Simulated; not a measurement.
A series of calculations on C₂H₅Te

Part 1: Relaxation

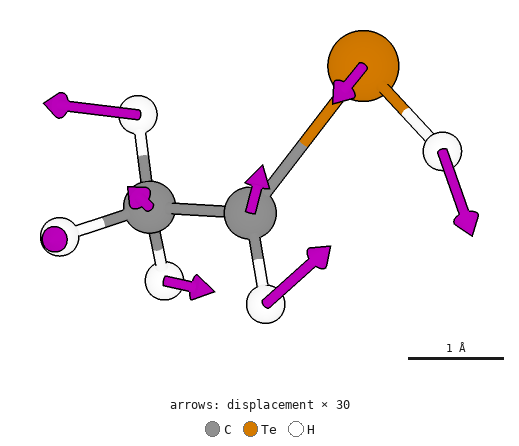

This is a relaxation of C2H5Te (charge +1). The starting structure is drawn; purple arrows show the displacements, magnified 30 times. The two geometries are superimposed by the best rigid fit.

A ball-and-stick model, seen from a free direction.

The run was meant to prepare an end point of a later path (torsion) calculation, from a guessed geometry; whether the relaxed structure still is that end point isn't judged here.

All numbers below come from RKS PBE0-D4/def2-SVP.

Input
```yaml
crystal:
  periodic: [false, false, false]
  atoms:
    - { symbol: C, position_ang: [-0.09105, 1.07707, -0.24414] }
    - { symbol: C, position_ang: [-0.1713, -0.34346, 0.00237] }
    - { symbol: Te, position_ang: [1.31689, -1.4684, 0.77753] }
    - { symbol: H, position_ang: [-0.90445, 1.58761, 0.29122] }
    - { symbol: H, position_ang: [-0.33385, 1.28266, -1.29611] }
    - { symbol: H, position_ang: [0.86522, 1.5293, 0.01437] }
    - { symbol: H, position_ang: [-1.10846, -0.83593, -0.25318] }
    - { symbol: H, position_ang: [0.42701, -2.82885, 0.70794] }
total_charge: 1
basis:
  gaussian: { orbitals: def2-SVP }
hamiltonian:
  xc: pbe0
  dispersion: d4
relax:
  f_tol: 0.015
  max_steps: 40
```

Launched with:
```bash
dft run input.yaml --threads 1 --pin off --max-ram 2048MiB --backend cpu --events-out ev --progress --plain --runs-dir out
```

Which element moves most?

Answer. Hydrogen: up to 0.044 Å, against 0.020 Å for tellurium.

What did the optimiser do to the structure, and how much energy did it gain?

Answer. The atom that moves furthest after the best rigid fit is H6 (0.044 Å). Largest moves by element: H 0.044 Å, Te 0.020 Å, C 0.018 Å. Some distances before and after: Te3–H8 1.627 → 1.667 Å, C2–Te3 2.020 → 1.985 Å, C1–C2 1.444 → 1.457 Å, C1–H4 1.099 → 1.109 Å. After 3 accepted moves (4 points after the start) the energy has fallen by 4.17 kJ/mol. The largest force component goes from 1 to 0.007 eV/Å. The line search rejected the trial step at point 3 of the run, counted from 0.

Part 2: Relaxation

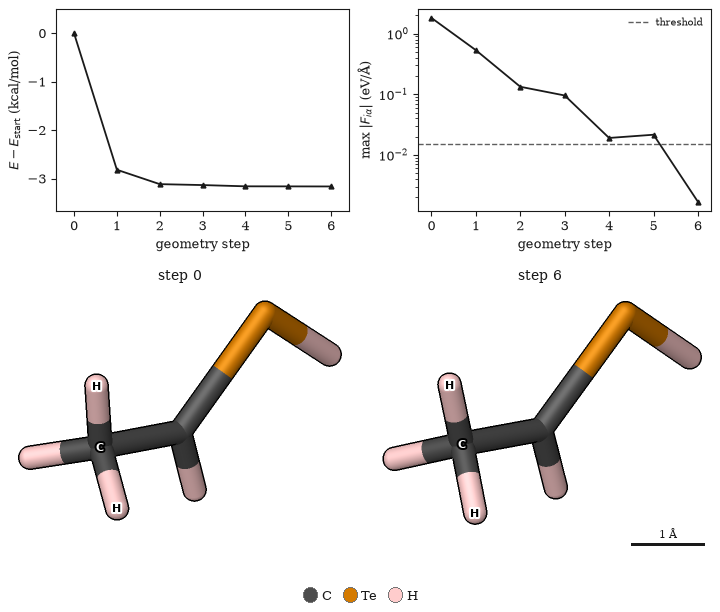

First and last geometry of a relaxation of C2H5Te (charge +1), with the history of the run. A stick model, seen from a free direction.

The run was meant to prepare an end point of a later path (torsion) calculation, from a guessed geometry; whether the relaxed structure still is that end point isn't judged here.

The calculation used an electronic-structure code, RKS PBE0-D4/def2-SVP. Settings: no spin polarisation; force threshold 0.015 eV/Å; at most 40 steps.

**Read the history and describe the run.**

It converged. Over 6 geometry steps the energy falls by 3.16 kcal/mol. Largest force component: 1.8 eV/Å at the start, 0.0017 eV/Å at the end. The largest move after the best rigid fit is that of an H atom, 0.12 Å. By element the largest moves are H 0.12 Å, C 0.07 Å, Te 0.02 Å. Among the contacts that change: H–Te 1.627 → 1.667 Å, C–Te 2.020 → 1.985 Å, C–H 1.089 → 1.109 Å, C–C 1.444 → 1.457 Å. Bond angles that change, for instance: H–C–H 102.5° → 109.9°, H–C–H 110.1° → 103.7°, C–C–H 109.4° → 115.7°. The run took 44 s on 1 thread of Arm Neoverse N1 (shared host), peak memory 0.16 GiB.

Part 3: Path

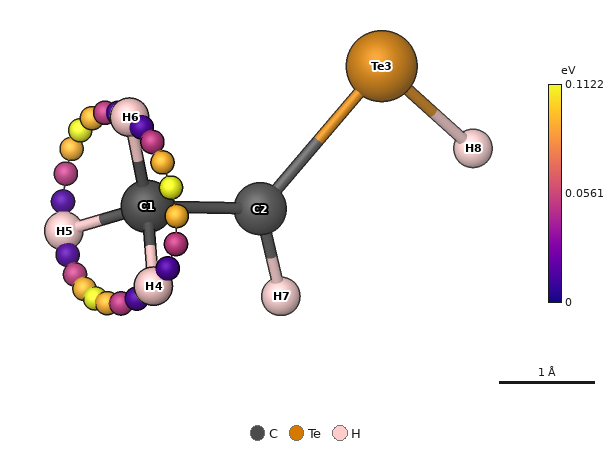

A nudged-elastic-band calculation for C$_{2}$H$_{5}$Te (charge +1). Images are numbered from 0 (start) to 8 (end). The start is drawn whole; smaller spheres mark the moving atoms (H) in the later images, joined by lines and coloured by the energy of the image relative to the start. Style: ball-and-stick. Shown at a tilt.

Method: RKS PBE0-D4/def2-SVP. Settings: 7 movable images; climbing image; force threshold 0.05 eV/Å; iteration limit 50; starting path through a guess of the saddle point.

Describe the path and its energy.

The motion is a rotation about the C1–C2 bond by about 120°. No bond forms or breaks between the ends. Among the angles between lasting bonds that change up to the highest image: H4–C1–H5 103.7° → 109.0°, H4–C1–H6 109.9° → 105.0°. The two ends have the same energy, and the highest point, image 4, lies 0.112 eV above the start. The band is converged. At the top, the vibrational analysis gives one imaginary mode (241i cm⁻¹), as a transition state must have.
